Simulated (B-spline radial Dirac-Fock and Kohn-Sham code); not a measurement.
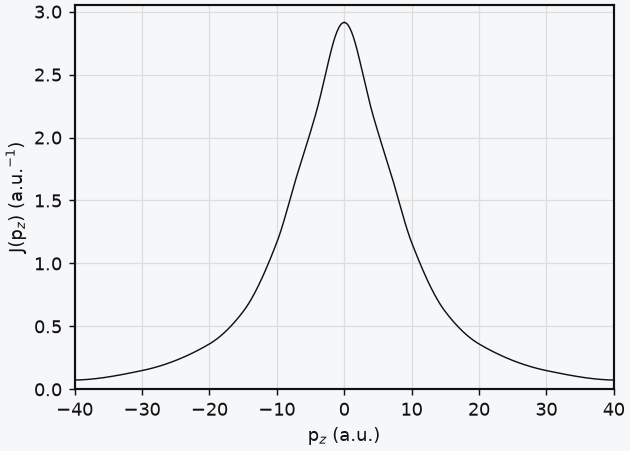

The total Compton profile J(pz). System: No³⁷⁺ in the configuration [Kr] 4d10 4f14 5s2 5p3. The calculation used the impulse approximation on the Dirac–Fock momentum density (average of configuration) (a radial B-spline solver).

What is the half width at half maximum?

Answer. About 8.4 a.u.

What is the peak value?

Answer. J(0) = 2.91 a.u.⁻¹.

What is the area under the whole profile, from −∞ to ∞?

Answer. 65, the number of electrons.
